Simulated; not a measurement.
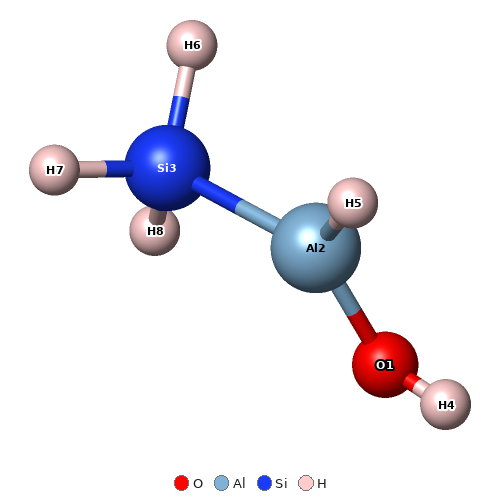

The system is AlH₅OSi (SMILES [OH][AlH][SiH3]) with the probe H2O; the picture shows it without the atoms that are moved over the map. The probe is moved over a plane parallel to the molecule's main plane, 3.31 Å above it. Coordinates scanned: (1) x of the probe's H atom; (2) y of the probe's H atom. Nothing is relaxed (molecule and probe rigid, the probe upright with H nearest the plane). The grid has 11 × 9 points. Points are written as (first, second). Energies are in kcal/mol, from the lowest grid point. The calculation used RKS PBE-D4/def2-SVPD.

Range: x of the probe's H atom from −4.10 to 4.10 Å; y of the probe's H atom from −3.28 to 3.28 Å.

What landscape does the calculation give?

Answer. The lowest grid point is at (−3.28 Å, 0.00 Å). There is a further well near (1.64 Å, −1.64 Å) (0.008 kcal/mol above the lowest at that grid point). The highest grid point, (0.00 Å, 0.82 Å), lies 1.63 kcal/mol above the lowest. On the interpolated surface the easiest way out of the lowest well to a well of about the same depth near (1.64 Å, −1.64 Å) passes a barrier of about 0.41 kcal/mol, counted from the interpolated bottom of the well. Fitted over the points near the minimum, the curvatures are about 0.016 and 0.024 eV/Å² along the soft and the stiff direction.

```
y of the probe's H atom ↓, x of the probe's H atom →  −4.10  −3.28  −2.46  −1.64  −0.82  0.00  0.82  1.64  2.46  3.28  4.10
                                                3.28   1.21   1.18   1.16   1.12   1.02  0.89  0.82  0.88  1.03  1.18  1.27
                                                2.46   1.02   0.96   0.98   1.06   1.11  1.08  0.98  0.97  1.06  1.21  1.31
                                                1.64   0.71   0.58   0.65   0.89   1.24  1.51  1.43  1.20  1.13  1.24  1.36
                                                0.82   0.37   0.15   0.24   0.58   1.15  1.63  1.55  1.14  1.01  1.19  1.37
                                                0.00   0.25   0.00   0.03   0.32   0.78  1.13  0.94  0.56  0.62  1.01  1.32
                                               −0.82   0.38   0.14   0.12   0.29   0.46  0.48  0.22  0.01  0.31  0.85  1.23
                                               −1.64   0.61   0.39   0.32   0.37   0.38  0.27  0.05  0.01  0.35  0.82  1.17
                                               −2.46   0.83   0.67   0.56   0.52   0.49  0.40  0.31  0.35  0.59  0.91  1.16
                                               −3.28   0.99   0.88   0.78   0.71   0.67  0.64  0.63  0.70  0.85  1.04  1.19
```

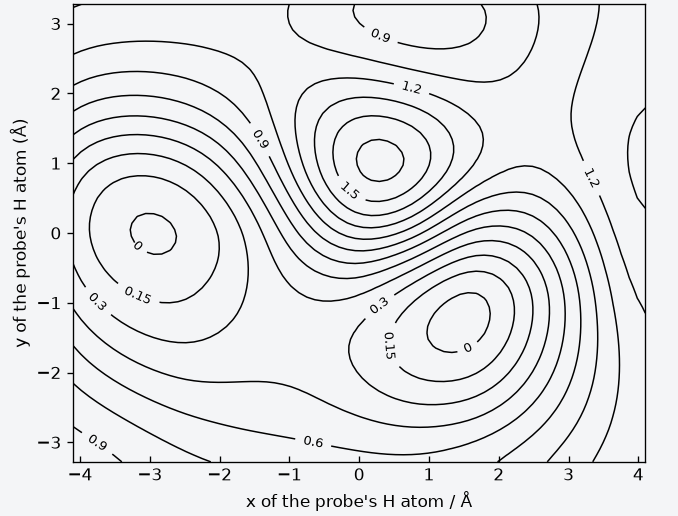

The picture shows contour lines labelled in kcal/mol. Between grid points the surface is interpolated.

Each point was launched as `dft run input.yaml --threads 1 --pin off --max-ram 2560MiB --backend cpu --events-out ev --progress --plain --runs-dir out`. The whole map (99 points run) took 11 min on 1 thread of Arm Neoverse V2, on a shared host.
